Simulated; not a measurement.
Geometry relaxation, with input and output: Pt (part 1 of 2)

The run: geometry relaxation of Pt (P6₃/mmc, 2 atoms in the cell). Method and program: DFT, LDA, PAW with the program's default frozen-core files, scalar-relativistic, no spin polarisation.

Its volume is 0.45 times that of the source entry. It belongs to a series of runs on one base structure; here: shape and atoms relaxed at 0.45 of the volume.

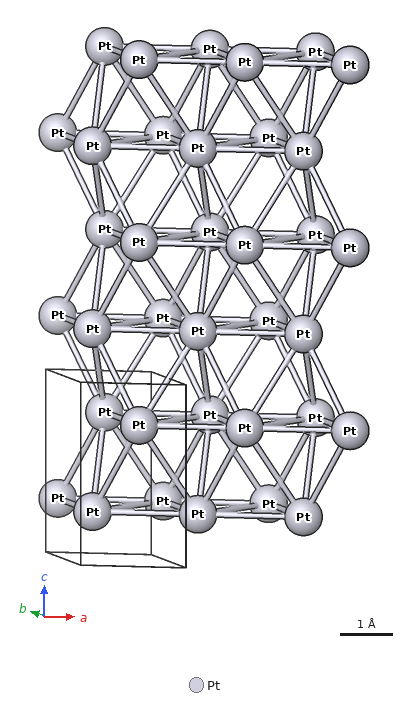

The structure as given in the input (ball-and-stick view of the cell of the calculation, repeated 3 × 2 × 3, seen slightly off an axis). An atom can appear more than once, as a periodic image. Near neighbours in the periodic cell (some may lie outside the picture): Pt has 12 Pt at 2.08 to 2.15 Å.

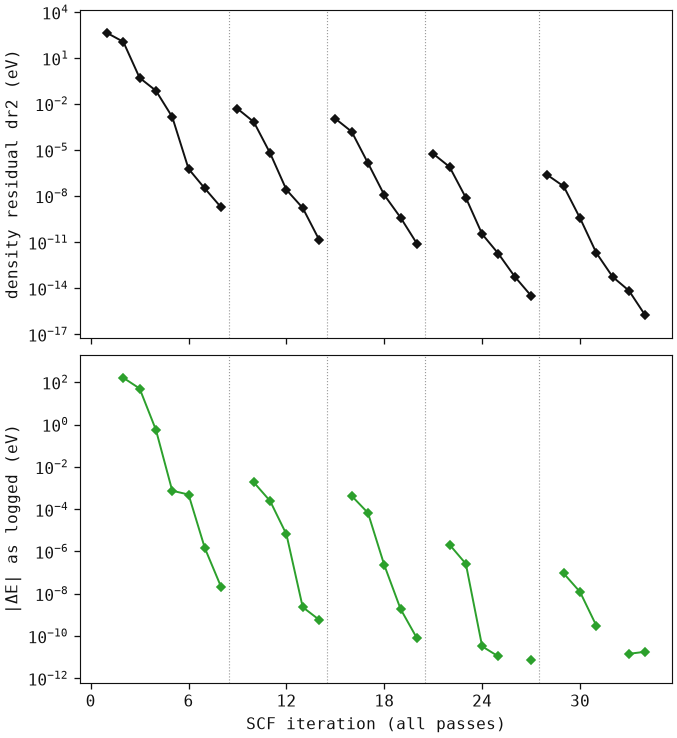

Convergence of the self-consistent field: density residual dr2 and size of the energy change against the SCF iteration. The dotted lines part the SCF passes of the relaxation: geometry steps, rejected trials and re-solves on a re-selected basis. The 5 passes take 6 to 8 iterations each, 34 in all.

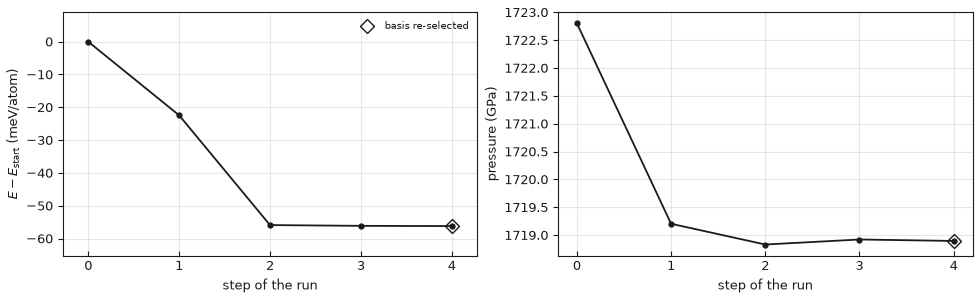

Progress of the relaxation, step by step (the first geometry is step 0 here and step 1 in the log).

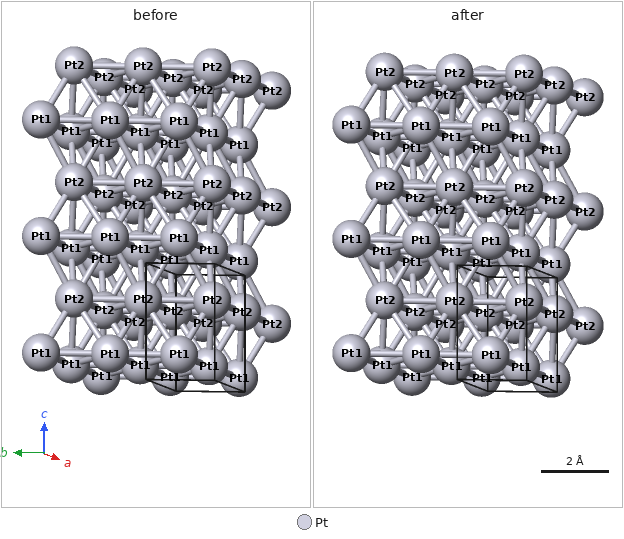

Before (left) and after (right) the relaxation, at one scale (ball-and-stick view of the cell of the calculation, repeated 3 × 3 × 3, seen at an oblique angle). No atom moves by more than 0.005 Å relative to the cell. The drawn cell changes at constant volume: a = b 2.080 → 2.101 Å (+1.0 %), c 3.570 → 3.500 Å (−2.0 %). Distances before and after: Pt1–Pt2 2.151 → 2.129 Å, Pt1–Pt1 2.080 → 2.101 Å. The space group stays P6_3/mmc (No. 194). After 3 geometry steps the energy has fallen by 56.1 meV per atom. All forces vanish by symmetry, so only the cell relaxes. The pressure goes from 1722.80 to 1718.90 GPa. A last SCF at the same geometry on a re-selected plane-wave basis shifts the energy by −0.1 meV per atom. (Atoms are counted from 1 in the order of the input.)

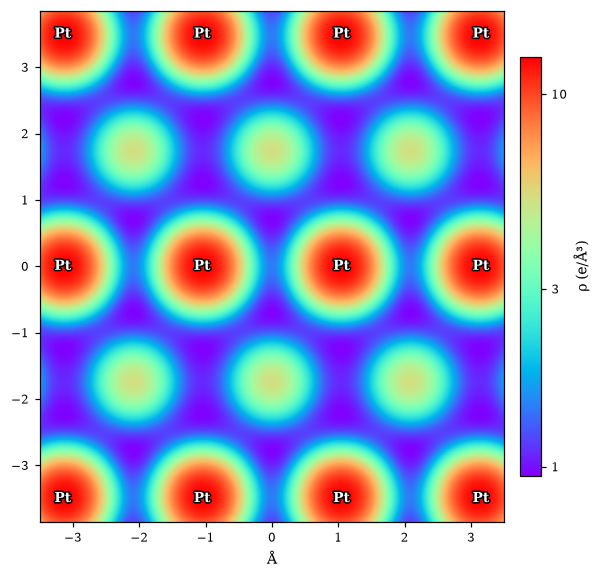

Valence electron density on the (100) plane of the conventional cell. The section cuts through Pt sites. Pt–Pt (2.10 Å): ρ is about 1.4 e/Å³ halfway. Away from the nuclei the density in this plane falls to 0.95 e/Å³ at its lowest. In a PAW calculation such maps are meaningful between the atoms, not at the nuclei.

The input and output of the run follow.

## Input
```yaml
crystal:
  lattice:
    - [2.079878874, 0.0, 0.0]
    - [-1.039939437, 1.8012279416, 0.0]
    - [0.0, 0.0, 3.5698230611]
  atoms:
    - { symbol: Pt, position: [0.3333333333, 0.6666666667, 0.25] }
    - { symbol: Pt, position: [0.6666666667, 0.3333333333, 0.75] }
kpoints:
  mp_grid: { grid: [16, 16, 9] }
scf:
  occupations: { method: fermi_dirac, width: 0.08 }
hamiltonian:
  xc: lda
  pseudopotentials: { kind: paw }
output:
  forces: true
  stress: true
  write_density: true
  write_potential: true
  elf: true
  volumetric_format: npy
relax:
  f_tol: 0.005
  max_steps: 30
  cell: { stress_tol: 0.64, fix: [volume] }
```

Launched with:
```bash
dft run input.yaml --threads 1 --pin off --max-ram 2048MiB --backend cpu --events-out ev --progress --plain --runs-dir out
```

## Log
```
Engine: dft, aarch64-unknown-linux-gnu
Pseudopotentials: kind: paw
Pseudopotential: Pt, paw, valence charge 18, recommended cutoff 420 eV (normal), Pt.paw
Functional definition: SPW92
  exchange = slater_x
  correlation = pw_c
Crystal: 2 atoms, lattice volume = 13.374 Å³
Basis set: ecut = 420 eV, 251 PW (Γ)
Bands: 22, of which v1, the nominal top of the filled ones, is band 18 counted from 1 (17 counted from 0)
Symmetry: 24 space group operations
Space group: P63/mmc (ITA 194), of the structure as read, at distance tolerance 2.4e-5 Å
k-points: 150 of 2304
Non-local potential: Pt, projectors of the file, l = 0: 3, l = 1: 2, l = 2: 2, l = 3: 1
PAW form: soft (Blöchl's): semilocal exchange-correlation on the pseudo side does not see the compensation charge
PAW frozen core: Pt, regenerated for the run's functional, and the local potential with it (the file was generated under x = pbe(κ = 0.804, μ = 0.2195149727645171), c = pbe(β = 0.06672455060314922))
PAW one-centre angular grid: Pt, 590 points (default); XC on 64 Gauss nodes
Initial density: superposition of atomic densities (neutral atoms: chi_scale 0, normalization atom), corrected by the library's trained network
Initial wavefunctions: pseudopotential atomic-orbital guess
Functional: x = slater, c = lda
SCF iter   1: F=—  HF=-24661.658082 eV  |F-HF|=—  |Δ(HF+E_count)|=         —  Δρ=2.57e0  dr2=4.24e2  ethr=1.77e-3  ⟨swp⟩=6.6  Hψ=20012  notcnv=0
preconditioner: auto → none  [metal: Δε(μ)=0.016 eV  Ē_g=24.603 eV  σ=0.080 eV  W_gap=0.05  n_scr=2 (ndim 8)  ℏωp=45.4 eV  f_vac=0.000  D(μ)=0.96/eV (n_scr^D=10)  sad-step TF]
SCF iter   2: F=—  HF=-24498.659746 eV  |F-HF|=—  |Δ(HF+E_count)|=    1.63e2  Δρ=1.32e0  dr2=1.12e2  ethr=1.77e-3  ⟨swp⟩=4.4  Hψ=13148  notcnv=0
SCF iter   3: F=—  HF=-24448.067616 eV  |F-HF|=—  |Δ(HF+E_count)|=    5.06e1  Δρ=9.23e-2  dr2=5.01e-1  ethr=1.77e-3  ⟨swp⟩=5.6  Hψ=13651  notcnv=0  defer=3
SCF iter   4: F=—  HF=-24448.628668 eV  |F-HF|=—  |Δ(HF+E_count)|=   5.61e-1  Δρ=3.22e-2  dr2=7.27e-2  ethr=1.39e-3  ⟨swp⟩=3.1  Hψ=7938  notcnv=0  defer=6
SCF iter   5: F=—  HF=-24448.627925 eV  |F-HF|=—  |Δ(HF+E_count)|=   7.44e-4  Δρ=5.89e-3  dr2=1.42e-3  ethr=2.02e-4  ⟨swp⟩=2.5  Hψ=6816  notcnv=0  defer=2
SCF iter   6: F=—  HF=-24448.627432 eV  |F-HF|=—  |Δ(HF+E_count)|=   4.93e-4  Δρ=1.47e-4  dr2=5.87e-7  ethr=3.95e-6  ⟨swp⟩=2.3  Hψ=5867  notcnv=0  defer=2
SCF iter   7: F=—  HF=-24448.627433 eV  |F-HF|=—  |Δ(HF+E_count)|=   1.44e-6  Δρ=3.09e-5  dr2=3.07e-8  ethr=2.78e-10  ⟨swp⟩=11.0  Hψ=24562  notcnv=0
SCF iter   8: F=-24448.627433 eV  HF=-24448.627433 eV  |F-HF|=1.28e-9  |Δ(HF+E_count)|=   2.07e-8  Δρ=4.86e-6  dr2=1.80e-9  ethr=8.52e-11  ⟨swp⟩=6.8  Hψ=21064  notcnv=0
SCF 1 converged in 8 iterations: F = -24448.627433 eV  dr2 = 1.80e-9
  greatest PAW one-centre occupation: 1.015 electrons in one spin orbital (limit 2), on the Pt atom at site 1 (counted from 0), in its partial waves of l = 1
relax step   1: F+E_penalty+E_count = -24448.62743329 eV  Δ(F+E_penalty+E_count) = +0.000e0 eV  max|allowed force component| = 1.110e-16 eV/Å  Δτ_max = 0.0000 Å  P = +1722.803 GPa  Ω = 13.374 Å³  fix = [volume]  reactions: volume +1722.803 GPa  (8 SCF iters, accepted)
Basis set: ecut = 420 eV, 263 PW (Γ)
Initial density: handed on by an earlier stage of this run
Initial wavefunctions: those handed on with the density
iter 1 solved again at ethr=1.41e-5 eV; its pass at ethr=3.10e-3 eV (dr2=5.06e-3 eV) is discarded
SCF iter   1: F=—  HF=-24448.674404 eV  |F-HF|=—  |Δ(HF+E_count)|=         —  Δρ=1.28e-2  dr2=4.87e-3  ethr=1.41e-5  ⟨swp⟩=2.1  Hψ=21201  notcnv=0
preconditioner: auto → none  [metal: Δε(μ)=0.021 eV  Ē_g=20.785 eV  σ=0.080 eV  W_gap=0.06  n_scr=2 (ndim 8)  ℏωp=45.4 eV  f_vac=0.000  D(μ)=1.04/eV (n_scr^D=10)]
SCF iter   2: F=—  HF=-24448.672542 eV  |F-HF|=—  |Δ(HF+E_count)|=   1.86e-3  Δρ=5.56e-3  dr2=6.71e-4  ethr=1.35e-5  ⟨swp⟩=2.1  Hψ=5304  notcnv=0
SCF iter   3: F=—  HF=-24448.672298 eV  |F-HF|=—  |Δ(HF+E_count)|=   2.44e-4  Δρ=6.44e-4  dr2=6.18e-6  ethr=1.86e-6  ⟨swp⟩=2.5  Hψ=5735  notcnv=0
SCF iter   4: F=—  HF=-24448.672305 eV  |F-HF|=—  |Δ(HF+E_count)|=   6.50e-6  Δρ=2.72e-5  dr2=2.53e-8  ethr=1.72e-8  ⟨swp⟩=2.1  Hψ=5506  notcnv=0
iter 5 did not close the SCF: its close was put off for the readings that it lacked (scf_convergence_deferred on its scf_iter line)
SCF iter   5: F=-24448.672305 eV  HF=-24448.672305 eV  |F-HF|=1.12e-9  |Δ(HF+E_count)|=   2.34e-9  Δρ=5.35e-6  dr2=1.66e-9  ethr=7.02e-11  ⟨swp⟩=2.8  Hψ=6307  notcnv=0
SCF iter   6: F=-24448.672305 eV  HF=-24448.672305 eV  |F-HF|=7.28e-12  |Δ(HF+E_count)|=  5.97e-10  Δρ=6.68e-7  dr2=1.44e-11  ethr=4.62e-12  ⟨swp⟩=6.0  Hψ=19619  notcnv=0
SCF 2 converged in 6 iterations: F = -24448.672305 eV  dr2 = 1.44e-11
  greatest PAW one-centre occupation: 1.014 electrons in one spin orbital (limit 2), on the Pt atom at site 1 (counted from 0), in its partial waves of l = 1
relax step   2: F+E_penalty+E_count = -24448.67230472 eV  Δ(F+E_penalty+E_count) = -4.487e-2 eV  max|allowed force component| = 2.961e-16 eV/Å  Δτ_max = 0.0000 Å  P = +1719.204 GPa  Ω = 13.374 Å³  energy of the carried Pulay correction = -3.422e-4 eV  fix = [volume]  reactions: volume +1719.204 GPa  (6 SCF iters, dr2 threshold 2.00e-7 eV, accepted)
iter 1 solved again at ethr=3.19e-6 eV; its pass at ethr=3.10e-3 eV (dr2=1.15e-3 eV) is discarded
SCF iter   1: F=—  HF=-24448.739718 eV  |F-HF|=—  |Δ(HF+E_count)|=         —  Δρ=6.26e-3  dr2=1.09e-3  ethr=3.19e-6  ⟨swp⟩=2.4  Hψ=20290  notcnv=0
preconditioner: auto → none  [metal: Δε(μ)=0.028 eV  Ē_g=20.781 eV  σ=0.080 eV  W_gap=0.09  n_scr=2 (ndim 8)  ℏωp=45.4 eV  f_vac=0.000  D(μ)=0.92/eV (n_scr^D=8)]
SCF iter   2: F=—  HF=-24448.739292 eV  |F-HF|=—  |Δ(HF+E_count)|=   4.26e-4  Δρ=2.74e-3  dr2=1.56e-4  ethr=3.02e-6  ⟨swp⟩=2.0  Hψ=5176  notcnv=0
SCF iter   3: F=—  HF=-24448.739225 eV  |F-HF|=—  |Δ(HF+E_count)|=   6.68e-5  Δρ=2.99e-4  dr2=1.39e-6  ethr=4.33e-7  ⟨swp⟩=2.2  Hψ=5949  notcnv=0
iter 4 did not close the SCF: its close was put off for the readings that it lacked (scf_convergence_deferred on its scf_iter line)
SCF iter   4: F=-24448.739225 eV  HF=-24448.739225 eV  |F-HF|=4.39e-9  |Δ(HF+E_count)|=   2.28e-7  Δρ=1.64e-5  dr2=1.16e-8  ethr=3.86e-9  ⟨swp⟩=2.2  Hψ=5121  notcnv=0
iter 5 did not close the SCF: its close was put off for the readings that it lacked (scf_convergence_deferred on its scf_iter line)
SCF iter   5: F=-24448.739225 eV  HF=-24448.739225 eV  |F-HF|=2.91e-11  |Δ(HF+E_count)|=   1.90e-9  Δρ=3.48e-6  dr2=3.87e-10  ethr=3.22e-11  ⟨swp⟩=2.3  Hψ=6273  notcnv=0
SCF iter   6: F=-24448.739225 eV  HF=-24448.739225 eV  |F-HF|=7.28e-12  |Δ(HF+E_count)|=  8.00e-11  Δρ=5.15e-7  dr2=7.91e-12  ethr=1.07e-12  ⟨swp⟩=5.3  Hψ=18061  notcnv=0
SCF 3 converged in 6 iterations: F = -24448.739225 eV  dr2 = 7.91e-12
relax step   3: F+E_penalty+E_count = -24448.73922487 eV  Δ(F+E_penalty+E_count) = -6.692e-2 eV  max|allowed force component| = 1.110e-16 eV/Å  Δτ_max = 0.0000 Å  P = +1718.831 GPa  Ω = 13.374 Å³  energy of the carried Pulay correction = -2.016e-4 eV  fix = [volume]  reactions: volume +1718.831 GPa  (6 SCF iters, dr2 threshold 2.00e-7 eV, accepted)
iter 1 solved again at ethr=1.47e-8 eV; its pass at ethr=3.10e-3 eV (dr2=5.30e-6 eV) is discarded
```

Time and hardware: the run behind this (2 atoms in its input) took 17 s of wall time on one thread of Arm Neoverse V1, with a peak memory of 0.32 GiB. The host was shared, so the time is rough. The program was a development build.
